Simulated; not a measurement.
**Molecular dynamics, with input and output: HfNH$_{5}$Cl$_{2}$O$_{2}$ (part 1 of 5)**

- system: HfNH$_{5}$Cl$_{2}$O$_{2}$
- method: RKS PBE0-D4/def2-SVP

It belongs to a series of runs on one base structure; here: dynamics from the highest image of the converged band.

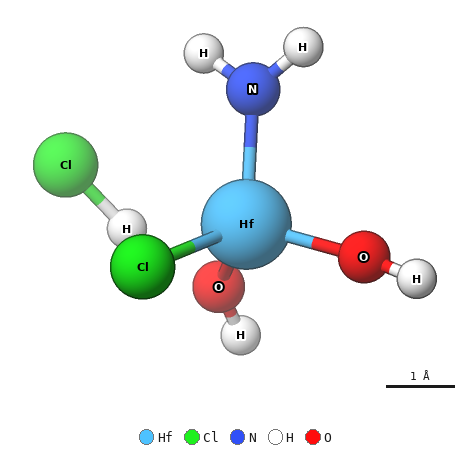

Fig. 1: The starting structure (ball-and-stick view, seen at a tilt). Sticks mark near contacts. Bond lengths as drawn: Cl–H 1.33 Å, Cl–Hf 2.38 Å, Hf–N 2.01 Å, Hf–O 1.90 to 1.99 Å, H–N 1.02 Å and H–O 0.96 Å.

Summary

```json
{"quantity": "outcome", "value": "finished"}
{"quantity": "mean temperature over the second half", "value": "153 K"}
{"quantity": "trajectory", "value": "200 steps, 100 fs"}
{"quantity": "ensemble", "value": "nve"}
{"quantity": "temperature in the input", "value": "300.0 K"}
{"quantity": "time step", "value": "0.5 fs"}
{"quantity": "potential energy (last step)", "value": "−31998.0969 eV"}
{"quantity": "mean-field energy (last step)", "value": "−31997.8651 eV"}
{"quantity": "largest force (length of the vector) (last step)", "value": "1.460 eV/Å"}
{"quantity": "hardware", "value": "4 threads of Arm Neoverse V1, 24 GiB of memory available, shared host"}
{"quantity": "wall time", "value": "10 min (CPU time 39 min)"}
{"quantity": "peak memory", "value": "0.38 GiB"}
```

Remarks

So short a trajectory is not equilibrated.

Input file
```yaml
crystal:
  periodic: [false, false, false]
  atoms:
    - { symbol: Hf, position_ang: [0.069125, -0.537485, -0.357275] }
    - { symbol: Cl, position_ang: [1.366452, 0.872961, 2.432005] }
    - { symbol: Cl, position_ang: [2.130141, -0.041444, -1.444235] }
    - { symbol: "N", position_ang: [-1.027915, 1.108844, 0.024354] }
    - { symbol: H, position_ang: [-1.862153, 1.427002, -0.461419] }
    - { symbol: H, position_ang: [-0.797189, 1.764112, 0.769176] }
    - { symbol: O, position_ang: [-0.999593, -1.539279, -1.572049] }
    - { symbol: H, position_ang: [-1.373597, -2.032308, -2.300083] }
    - { symbol: O, position_ang: [0.363003, -1.602084, 1.302241] }
    - { symbol: H, position_ang: [0.274412, -2.50056, 1.627988] }
    - { symbol: H, position_ang: [0.979314, -0.390158, 2.254995] }
basis:
  gaussian: { orbitals: def2-SVP }
hamiltonian:
  xc: pbe0
  dispersion: d4
md:
  timestep: 0.5
  n_steps: 200
  ensemble: nve
  temperature: 300.0
  initial_velocities: maxwell_boltzmann
  seed: 10957
```

Run as:
```bash
dft run input.yaml --threads 4 --pin off --max-ram 5120MiB --backend cpu --events-out ev --progress --plain --runs-dir out
```

The program's output
```
Engine: dft, aarch64-unknown-linux-gnu
Functional definition: PBE0
  parameter a = 0.25
  parameter kappa = 0.804
  parameter beta = 0.06672455060314922
  exchange = (1 - a)*pbe_x(kappa = kappa, mu = beta*pi^2/3) + a*exact_x
  correlation = pbe_c(beta = beta)
1399 factors; integrals over basis functions are off by at most 3.5e-4 eV
mean field evaluation 1: about -31983.7425 eV, gradient 8.8e1 eV
mean field evaluation 2: about -31936.5725 eV, gradient 1.7e2 eV
mean field evaluation 4: about -31997.8315 eV, gradient 8.0e0 eV
mean field evaluation 8: about -31998.0106 eV, gradient 5.6e-1 eV
mean field evaluation 16: about -31998.0114 eV, gradient 6.7e-5 eV
mean field -31998.01143845 eV, -1175.9052313320 hartree, gradient 6.5e-5 eV, S^2 0.000000; 0 other end points of the search recorded, 0 dependent functions left out
the calculation of the forces begins
reference -31998.01150113 eV, -1175.9052336355 hartree; 37, 37 occupied and 98, 98 virtual orbitals, 1399 factors
md step     0: t =     0.00 fs  T =   300.0 K  F+E_penalty+E_count = -31998.25041529 eV  E_kin = 0.349002 eV  conserved = -31997.90141330 eV  (28 SCF iters)
these checks for a lower state are left out or cut short: starts, cluster_reference, orbital_swaps, neighbouring_geometries, increment
1399 factors; integrals over basis functions are off by at most 3.5e-4 eV
mean field -31998.00331041 eV, -1175.9049326319 hartree, gradient 1.5e-5 eV, S^2 0.000000; 0 other end points of the search recorded, 0 dependent functions left out
the calculation of the forces begins
reference -31998.00337308 eV, -1175.9049349349 hartree; 37, 37 occupied and 98, 98 virtual orbitals, 1399 factors
md step     1: t =     0.50 fs  T =   293.5 K  F+E_penalty+E_count = -31998.24261915 eV  E_kin = 0.341407 eV  conserved = -31997.90121213 eV  (33 SCF iters, 3 dispersion substeps)
[... from here on the SCF iterations and repeated set-up lines of each step are left out, up to the last step ...]
md step     2: t =     1.00 fs  T =   277.1 K  F+E_penalty+E_count = -31998.22293343 eV  E_kin = 0.322340 eV  conserved = -31997.90059374 eV  (33 SCF iters, 3 dispersion substeps)
md step     3: t =     1.50 fs  T =   258.8 K  F+E_penalty+E_count = -31998.20094882 eV  E_kin = 0.301050 eV  conserved = -31997.89989868 eV  (33 SCF iters, 3 dispersion substeps)
md step     4: t =     2.00 fs  T =   247.3 K  F+E_penalty+E_count = -31998.18726701 eV  E_kin = 0.287693 eV  conserved = -31997.89957406 eV  (32 SCF iters, 3 dispersion substeps)
md step     5: t =     2.50 fs  T =   246.7 K  F+E_penalty+E_count = -31998.18684446 eV  E_kin = 0.287026 eV  conserved = -31997.89981857 eV  (32 SCF iters, 3 dispersion substeps)
md step     6: t =     3.00 fs  T =   254.1 K  F+E_penalty+E_count = -31998.19605047 eV  E_kin = 0.295632 eV  conserved = -31997.90041840 eV  (32 SCF iters, 3 dispersion substeps)
md step     7: t =     3.50 fs  T =   262.0 K  F+E_penalty+E_count = -31998.20576807 eV  E_kin = 0.304807 eV  conserved = -31997.90096137 eV  (32 SCF iters, 3 dispersion substeps)
md step     8: t =     4.00 fs  T =   263.4 K  F+E_penalty+E_count = -31998.20753655 eV  E_kin = 0.306372 eV  conserved = -31997.90116496 eV  (32 SCF iters, 3 dispersion substeps)
md step     9: t =     4.50 fs  T =   255.3 K  F+E_penalty+E_count = -31998.19797437 eV  E_kin = 0.296975 eV  conserved = -31997.90099893 eV  (32 SCF iters, 3 dispersion substeps)
md step    10: t =     5.00 fs  T =   239.7 K  F+E_penalty+E_count = -31998.17944796 eV  E_kin = 0.278842 eV  conserved = -31997.90060637 eV  (33 SCF iters, 3 dispersion substeps)
md step    11: t =     5.50 fs  T =   221.6 K  F+E_penalty+E_count = -31998.15797837 eV  E_kin = 0.257799 eV  conserved = -31997.90017973 eV  (33 SCF iters, 3 dispersion substeps)
md step    12: t =     6.00 fs  T =   206.6 K  F+E_penalty+E_count = -31998.14021705 eV  E_kin = 0.240329 eV  conserved = -31997.89988803 eV  (33 SCF iters, 3 dispersion substeps)
md step    13: t =     6.50 fs  T =   198.5 K  F+E_penalty+E_count = -31998.13071195 eV  E_kin = 0.230867 eV  conserved = -31997.89984500 eV  (33 SCF iters, 3 dispersion substeps)
md step    14: t =     7.00 fs  T =   197.7 K  F+E_penalty+E_count = -31998.13008307 eV  E_kin = 0.230001 eV  conserved = -31997.90008189 eV  (33 SCF iters, 3 dispersion substeps)
md step    15: t =     7.50 fs  T =   201.2 K  F+E_penalty+E_count = -31998.13457917 eV  E_kin = 0.234061 eV  conserved = -31997.90051827 eV  (33 SCF iters, 3 dispersion substeps)
md step    16: t =     8.00 fs  T =   203.3 K  F+E_penalty+E_count = -31998.13743587 eV  E_kin = 0.236479 eV  conserved = -31997.90095672 eV  (32 SCF iters, 3 dispersion substeps)
md step    17: t =     8.50 fs  T =   198.5 K  F+E_penalty+E_count = -31998.13201636 eV  E_kin = 0.230874 eV  conserved = -31997.90114265 eV  (30 SCF iters, 3 dispersion substeps)
md step    18: t =     9.00 fs  T =   184.6 K  F+E_penalty+E_count = -31998.11570736 eV  E_kin = 0.214801 eV  conserved = -31997.90090588 eV  (33 SCF iters, 3 dispersion substeps)
md step    19: t =     9.50 fs  T =   165.1 K  F+E_penalty+E_count = -31998.09237259 eV  E_kin = 0.192050 eV  conserved = -31997.90032291 eV  (33 SCF iters, 3 dispersion substeps)
md step    20: t =    10.00 fs  T =   147.2 K  F+E_penalty+E_count = -31998.07100342 eV  E_kin = 0.171256 eV  conserved = -31997.89974748 eV  (32 SCF iters, 3 dispersion substeps)
md step    21: t =    10.50 fs  T =   138.2 K  F+E_penalty+E_count = -31998.06034805 eV  E_kin = 0.160772 eV  conserved = -31997.89957591 eV  (33 SCF iters, 3 dispersion substeps)
md step    22: t =    11.00 fs  T =   140.2 K  F+E_penalty+E_count = -31998.06304213 eV  E_kin = 0.163130 eV  conserved = -31997.89991198 eV  (33 SCF iters, 3 dispersion substeps)
md step    23: t =    11.50 fs  T =   149.2 K  F+E_penalty+E_count = -31998.07405065 eV  E_kin = 0.173561 eV  conserved = -31997.90048965 eV  (33 SCF iters, 3 dispersion substeps)
md step    24: t =    12.00 fs  T =   157.8 K  F+E_penalty+E_count = -31998.08453412 eV  E_kin = 0.183599 eV  conserved = -31997.90093488 eV  (33 SCF iters, 3 dispersion substeps)
md step    25: t =    12.50 fs  T =   160.2 K  F+E_penalty+E_count = -31998.08746554 eV  E_kin = 0.186419 eV  conserved = -31997.90104620 eV  (33 SCF iters, 3 dispersion substeps)
md step    26: t =    13.00 fs  T =   154.7 K  F+E_penalty+E_count = -31998.08085305 eV  E_kin = 0.180001 eV  conserved = -31997.90085187 eV  (33 SCF iters, 3 dispersion substeps)
md step    27: t =    13.50 fs  T =   143.6 K  F+E_penalty+E_count = -31998.06752161 eV  E_kin = 0.167021 eV  conserved = -31997.90050021 eV  (33 SCF iters, 3 dispersion substeps)
md step    28: t =    14.00 fs  T =   131.3 K  F+E_penalty+E_count = -31998.05290526 eV  E_kin = 0.152756 eV  conserved = -31997.90014945 eV  (33 SCF iters, 3 dispersion substeps)
md step    29: t =    14.50 fs  T =   122.6 K  F+E_penalty+E_count = -31998.04253088 eV  E_kin = 0.142611 eV  conserved = -31997.89991953 eV  (33 SCF iters, 3 dispersion substeps)
md step    30: t =    15.00 fs  T =   120.5 K  F+E_penalty+E_count = -31998.04003704 eV  E_kin = 0.140152 eV  conserved = -31997.89988542 eV  (33 SCF iters, 3 dispersion substeps)
md step    31: t =    15.50 fs  T =   125.4 K  F+E_penalty+E_count = -31998.04594782 eV  E_kin = 0.145878 eV  conserved = -31997.90006936 eV  (33 SCF iters, 3 dispersion substeps)
md step    32: t =    16.00 fs  T =   134.9 K  F+E_penalty+E_count = -31998.05736999 eV  E_kin = 0.156953 eV  conserved = -31997.90041668 eV  (33 SCF iters, 3 dispersion substeps)
md step    33: t =    16.50 fs  T =   144.6 K  F+E_penalty+E_count = -31998.06895853 eV  E_kin = 0.168182 eV  conserved = -31997.90077639 eV  (33 SCF iters, 3 dispersion substeps)
md step    34: t =    17.00 fs  T =   149.9 K  F+E_penalty+E_count = -31998.07533689 eV  E_kin = 0.174397 eV  conserved = -31997.90093978 eV  (33 SCF iters, 3 dispersion substeps)
md step    35: t =    17.50 fs  T =   149.1 K  F+E_penalty+E_count = -31998.07426094 eV  E_kin = 0.173493 eV  conserved = -31997.90076821 eV  (33 SCF iters, 3 dispersion substeps)
md step    36: t =    18.00 fs  T =   144.6 K  F+E_penalty+E_count = -31998.06855936 eV  E_kin = 0.168214 eV  conserved = -31997.90034575 eV  (29 SCF iters, 3 dispersion substeps)
md step    37: t =    18.50 fs  T =   141.6 K  F+E_penalty+E_count = -31998.06469794 eV  E_kin = 0.164714 eV  conserved = -31997.89998387 eV  (33 SCF iters, 3 dispersion substeps)
md step    38: t =    19.00 fs  T =   144.5 K  F+E_penalty+E_count = -31998.06809867 eV  E_kin = 0.168119 eV  conserved = -31997.89997959 eV  (33 SCF iters, 3 dispersion substeps)
md step    39: t =    19.50 fs  T =   153.4 K  F+E_penalty+E_count = -31998.07879218 eV  E_kin = 0.178458 eV  conserved = -31997.90033372 eV  (32 SCF iters, 3 dispersion substeps)
md step    40: t =    20.00 fs  T =   163.9 K  F+E_penalty+E_count = -31998.09138814 eV  E_kin = 0.190628 eV  conserved = -31997.90076052 eV  (33 SCF iters, 3 dispersion substeps)
md step    41: t =    20.50 fs  T =   170.4 K  F+E_penalty+E_count = -31998.09925244 eV  E_kin = 0.198287 eV  conserved = -31997.90096584 eV  (32 SCF iters, 3 dispersion substeps)
md step    42: t =    21.00 fs  T =   170.3 K  F+E_penalty+E_count = -31998.09895499 eV  E_kin = 0.198091 eV  conserved = -31997.90086402 eV  (34 SCF iters, 3 dispersion substeps)
md step    43: t =    21.50 fs  T =   164.3 K  F+E_penalty+E_count = -31998.09175490 eV  E_kin = 0.191193 eV  conserved = -31997.90056224 eV  (34 SCF iters, 3 dispersion substeps)
md step    44: t =    22.00 fs  T =   156.4 K  F+E_penalty+E_count = -31998.08212839 eV  E_kin = 0.181897 eV  conserved = -31997.90023105 eV  (33 SCF iters, 3 dispersion substeps)
md step    45: t =    22.50 fs  T =   150.6 K  F+E_penalty+E_count = -31998.07517536 eV  E_kin = 0.175171 eV  conserved = -31997.90000474 eV  (33 SCF iters, 3 dispersion substeps)
md step    46: t =    23.00 fs  T =   150.0 K  F+E_penalty+E_count = -31998.07445981 eV  E_kin = 0.174509 eV  conserved = -31997.89995091 eV  (33 SCF iters, 3 dispersion substeps)
md step    47: t =    23.50 fs  T =   155.4 K  F+E_penalty+E_count = -31998.08086197 eV  E_kin = 0.180784 eV  conserved = -31997.90007801 eV  (34 SCF iters, 3 dispersion substeps)
md step    48: t =    24.00 fs  T =   165.1 K  F+E_penalty+E_count = -31998.09240800 eV  E_kin = 0.192062 eV  conserved = -31997.90034605 eV  (34 SCF iters, 3 dispersion substeps)
md step    49: t =    24.50 fs  T =   175.6 K  F+E_penalty+E_count = -31998.10493250 eV  E_kin = 0.204264 eV  conserved = -31997.90066803 eV  (34 SCF iters, 3 dispersion substeps)
md step    50: t =    25.00 fs  T =   182.8 K  F+E_penalty+E_count = -31998.11352604 eV  E_kin = 0.212615 eV  conserved = -31997.90091078 eV  (33 SCF iters, 3 dispersion substeps)
md step    51: t =    25.50 fs  T =   183.7 K  F+E_penalty+E_count = -31998.11465786 eV  E_kin = 0.213727 eV  conserved = -31997.90093123 eV  (33 SCF iters, 3 dispersion substeps)
md step    52: t =    26.00 fs  T =   178.5 K  F+E_penalty+E_count = -31998.10831741 eV  E_kin = 0.207645 eV  conserved = -31997.90067239 eV  (33 SCF iters, 3 dispersion substeps)
md step    53: t =    26.50 fs  T =   170.6 K  F+E_penalty+E_count = -31998.09870378 eV  E_kin = 0.198437 eV  conserved = -31997.90026728 eV  (33 SCF iters, 3 dispersion substeps)
md step    54: t =    27.00 fs  T =   165.1 K  F+E_penalty+E_count = -31998.09205188 eV  E_kin = 0.192045 eV  conserved = -31997.90000664 eV  (29 SCF iters, 3 dispersion substeps)
md step    55: t =    27.50 fs  T =   165.2 K  F+E_penalty+E_count = -31998.09227377 eV  E_kin = 0.192169 eV  conserved = -31997.90010455 eV  (33 SCF iters, 3 dispersion substeps)
md step    56: t =    28.00 fs  T =   169.7 K  F+E_penalty+E_count = -31998.09785322 eV  E_kin = 0.197375 eV  conserved = -31997.90047833 eV  (33 SCF iters, 3 dispersion substeps)
md step    57: t =    28.50 fs  T =   173.9 K  F+E_penalty+E_count = -31998.10306993 eV  E_kin = 0.202247 eV  conserved = -31997.90082247 eV  (33 SCF iters, 3 dispersion substeps)
md step    58: t =    29.00 fs  T =   173.3 K  F+E_penalty+E_count = -31998.10250402 eV  E_kin = 0.201611 eV  conserved = -31997.90089296 eV  (33 SCF iters, 3 dispersion substeps)
md step    59: t =    29.50 fs  T =   166.8 K  F+E_penalty+E_count = -31998.09476412 eV  E_kin = 0.194086 eV  conserved = -31997.90067836 eV  (33 SCF iters, 3 dispersion substeps)
md step    60: t =    30.00 fs  T =   156.9 K  F+E_penalty+E_count = -31998.08284331 eV  E_kin = 0.182503 eV  conserved = -31997.90034010 eV  (33 SCF iters, 3 dispersion substeps)
md step    61: t =    30.50 fs  T =   147.6 K  F+E_penalty+E_count = -31998.07179636 eV  E_kin = 0.171733 eV  conserved = -31997.90006305 eV  (33 SCF iters, 3 dispersion substeps)
md step    62: t =    31.00 fs  T =   142.6 K  F+E_penalty+E_count = -31998.06589449 eV  E_kin = 0.165934 eV  conserved = -31997.89996062 eV  (34 SCF iters, 3 dispersion substeps)
md step    63: t =    31.50 fs  T =   143.3 K  F+E_penalty+E_count = -31998.06677539 eV  E_kin = 0.166718 eV  conserved = -31997.90005734 eV  (34 SCF iters, 3 dispersion substeps)
md step    64: t =    32.00 fs  T =   148.4 K  F+E_penalty+E_count = -31998.07297358 eV  E_kin = 0.172664 eV  conserved = -31997.90030912 eV  (34 SCF iters, 3 dispersion substeps)
md step    65: t =    32.50 fs  T =   154.7 K  F+E_penalty+E_count = -31998.08058968 eV  E_kin = 0.179964 eV  conserved = -31997.90062574 eV  (33 SCF iters, 3 dispersion substeps)
md step    66: t =    33.00 fs  T =   158.0 K  F+E_penalty+E_count = -31998.08475023 eV  E_kin = 0.183863 eV  conserved = -31997.90088677 eV  (33 SCF iters, 3 dispersion substeps)
md step    67: t =    33.50 fs  T =   155.2 K  F+E_penalty+E_count = -31998.08155917 eV  E_kin = 0.180596 eV  conserved = -31997.90096286 eV  (33 SCF iters, 3 dispersion substeps)
md step    68: t =    34.00 fs  T =   145.6 K  F+E_penalty+E_count = -31998.07012516 eV  E_kin = 0.169359 eV  conserved = -31997.90076575 eV  (33 SCF iters, 3 dispersion substeps)
md step    69: t =    34.50 fs  T =   131.9 K  F+E_penalty+E_count = -31998.05382739 eV  E_kin = 0.153496 eV  conserved = -31997.90033118 eV  (32 SCF iters, 3 dispersion substeps)
md step    70: t =    35.00 fs  T =   120.1 K  F+E_penalty+E_count = -31998.03957358 eV  E_kin = 0.139697 eV  conserved = -31997.89987693 eV  (33 SCF iters, 3 dispersion substeps)
md step    71: t =    35.50 fs  T =   115.7 K  F+E_penalty+E_count = -31998.03435608 eV  E_kin = 0.134644 eV  conserved = -31997.89971244 eV  (33 SCF iters, 3 dispersion substeps)
md step    72: t =    36.00 fs  T =   120.9 K  F+E_penalty+E_count = -31998.04062710 eV  E_kin = 0.140639 eV  conserved = -31997.89998819 eV  (30 SCF iters, 3 dispersion substeps)
md step    73: t =    36.50 fs  T =   132.1 K  F+E_penalty+E_count = -31998.05415102 eV  E_kin = 0.153626 eV  conserved = -31997.90052463 eV  (33 SCF iters, 3 dispersion substeps)
md step    74: t =    37.00 fs  T =   142.5 K  F+E_penalty+E_count = -31998.06668749 eV  E_kin = 0.165733 eV  conserved = -31997.90095458 eV  (33 SCF iters, 3 dispersion substeps)
md step    75: t =    37.50 fs  T =   146.5 K  F+E_penalty+E_count = -31998.07146173 eV  E_kin = 0.170432 eV  conserved = -31997.90102938 eV  (32 SCF iters, 3 dispersion substeps)
md step    76: t =    38.00 fs  T =   142.9 K  F+E_penalty+E_count = -31998.06700556 eV  E_kin = 0.166238 eV  conserved = -31997.90076741 eV  (33 SCF iters, 3 dispersion substeps)
md step    77: t =    38.50 fs  T =   134.7 K  F+E_penalty+E_count = -31998.05707040 eV  E_kin = 0.156703 eV  conserved = -31997.90036721 eV  (33 SCF iters, 3 dispersion substeps)
md step    78: t =    39.00 fs  T =   126.9 K  F+E_penalty+E_count = -31998.04771562 eV  E_kin = 0.147672 eV  conserved = -31997.90004328 eV  (34 SCF iters, 3 dispersion substeps)
md step    79: t =    39.50 fs  T =   123.8 K  F+E_penalty+E_count = -31998.04397886 eV  E_kin = 0.144054 eV  conserved = -31997.89992520 eV  (34 SCF iters, 3 dispersion substeps)
md step    80: t =    40.00 fs  T =   127.0 K  F+E_penalty+E_count = -31998.04776624 eV  E_kin = 0.147729 eV  conserved = -31997.90003686 eV  (33 SCF iters, 3 dispersion substeps)
md step    81: t =    40.50 fs  T =   135.0 K  F+E_penalty+E_count = -31998.05739129 eV  E_kin = 0.157072 eV  conserved = -31997.90031931 eV  (33 SCF iters, 3 dispersion substeps)
md step    82: t =    41.00 fs  T =   144.3 K  F+E_penalty+E_count = -31998.06848027 eV  E_kin = 0.167820 eV  conserved = -31997.90065991 eV  (33 SCF iters, 3 dispersion substeps)
md step    83: t =    41.50 fs  T =   150.3 K  F+E_penalty+E_count = -31998.07579517 eV  E_kin = 0.174880 eV  conserved = -31997.90091510 eV  (33 SCF iters, 3 dispersion substeps)
md step    84: t =    42.00 fs  T =   150.1 K  F+E_penalty+E_count = -31998.07554467 eV  E_kin = 0.174601 eV  conserved = -31997.90094371 eV  (32 SCF iters, 3 dispersion substeps)
md step    85: t =    42.50 fs  T =   143.5 K  F+E_penalty+E_count = -31998.06757606 eV  E_kin = 0.166904 eV  conserved = -31997.90067184 eV  (33 SCF iters, 3 dispersion substeps)
md step    86: t =    43.00 fs  T =   134.3 K  F+E_penalty+E_count = -31998.05638465 eV  E_kin = 0.156200 eV  conserved = -31997.90018459 eV  (33 SCF iters, 3 dispersion substeps)
md step    87: t =    43.50 fs  T =   128.8 K  F+E_penalty+E_count = -31998.04960841 eV  E_kin = 0.149848 eV  conserved = -31997.89976065 eV  (33 SCF iters, 3 dispersion substeps)
md step    88: t =    44.00 fs  T =   132.3 K  F+E_penalty+E_count = -31998.05369256 eV  E_kin = 0.153965 eV  conserved = -31997.89972791 eV  (33 SCF iters, 3 dispersion substeps)
md step    89: t =    44.50 fs  T =   145.2 K  F+E_penalty+E_count = -31998.06903723 eV  E_kin = 0.168860 eV  conserved = -31997.90017749 eV  (33 SCF iters, 3 dispersion substeps)
md step    90: t =    45.00 fs  T =   161.5 K  F+E_penalty+E_count = -31998.08874138 eV  E_kin = 0.187906 eV  conserved = -31997.90083515 eV  (33 SCF iters, 3 dispersion substeps)
md step    91: t =    45.50 fs  T =   173.1 K  F+E_penalty+E_count = -31998.10269673 eV  E_kin = 0.201419 eV  conserved = -31997.90127738 eV  (30 SCF iters, 3 dispersion substeps)
md step    92: t =    46.00 fs  T =   174.2 K  F+E_penalty+E_count = -31998.10392822 eV  E_kin = 0.202666 eV  conserved = -31997.90126264 eV  (32 SCF iters, 3 dispersion substeps)
md step    93: t =    46.50 fs  T =   164.6 K  F+E_penalty+E_count = -31998.09236845 eV  E_kin = 0.191517 eV  conserved = -31997.90085105 eV  (33 SCF iters, 3 dispersion substeps)
md step    94: t =    47.00 fs  T =   149.4 K  F+E_penalty+E_count = -31998.07413450 eV  E_kin = 0.173846 eV  conserved = -31997.90028853 eV  (33 SCF iters, 3 dispersion substeps)
md step    95: t =    47.50 fs  T =   135.8 K  F+E_penalty+E_count = -31998.05784094 eV  E_kin = 0.158004 eV  conserved = -31997.89983693 eV  (32 SCF iters, 3 dispersion substeps)
md step    96: t =    48.00 fs  T =   129.7 K  F+E_penalty+E_count = -31998.05052284 eV  E_kin = 0.150860 eV  conserved = -31997.89966281 eV  (33 SCF iters, 3 dispersion substeps)
md step    97: t =    48.50 fs  T =   133.3 K  F+E_penalty+E_count = -31998.05493455 eV  E_kin = 0.155126 eV  conserved = -31997.89980846 eV  (33 SCF iters, 3 dispersion substeps)
md step    98: t =    49.00 fs  T =   144.9 K  F+E_penalty+E_count = -31998.06881320 eV  E_kin = 0.168609 eV  conserved = -31997.90020465 eV  (33 SCF iters, 3 dispersion substeps)
md step    99: t =    49.50 fs  T =   159.3 K  F+E_penalty+E_count = -31998.08596703 eV  E_kin = 0.185268 eV  conserved = -31997.90069899 eV  (33 SCF iters, 3 dispersion substeps)
```
